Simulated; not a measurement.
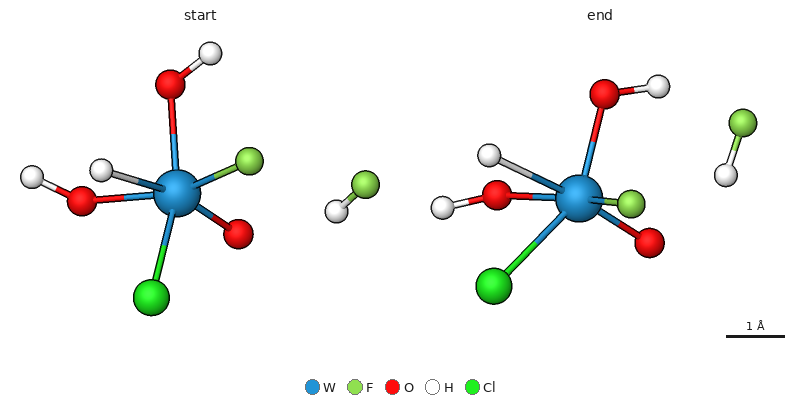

The structure of WH$_{4}$O$_{3}$ClF$_{2}$ (multiplicity 2) before (left) and after (right) a relaxation, at one scale.

The picture is a ball-and-stick view, seen at a tilt.

The run was meant to prepare an end point of a later path (reaction) calculation, from a guessed geometry; whether the relaxed structure still is that end point isn't judged here.

Computed with UKS PBE/def2-SVP. Set-up: collinear spin; force threshold 0.03 eV/Å; at most 50 steps.

Q: What changed between the two?

A: An F atom moves most after the best rigid fit: 1.52 Å. Largest moves by element: F 1.52 Å, H 1.06 Å, Cl 1.02 Å, O 0.77 Å, W 0.31 Å. Some distances before and after: F–W 3.273 → 3.351 Å, Cl–W 2.364 → 2.423 Å, O–W 1.920 → 1.870 Å, H–W 2.838 → 2.873 Å. Among the angles between lasting bonds that change: Cl–W–O 102.5° → 114.6°, Cl–W–O 94.0° → 82.8°, O–W–O 86.1° → 94.9°. Among other motions, groups turn about O–W by about 70°. Over 22 accepted moves (25 points after the start) the energy falls by 40.3 kJ/mol. The largest force component goes from 0.84 to 0.027 eV/Å. The line search rejected the trial steps at points 13, 19, 21 of the run, counted from 0. The forces were under the threshold at step 22 (counted from 0), but the run went on from there.

Time and hardware: the PBE/def2-SVP relaxation behind this (11 atoms in its input) took 1.9 min of wall time on 4 threads of Arm Neoverse V1, with a peak memory of 0.26 GiB. The command was `dft run input.yaml --threads 4 --pin off --max-ram 5120MiB --backend cpu --events-out ev --progress --plain --runs-dir out`. The host was shared with other jobs. The program was a development build.
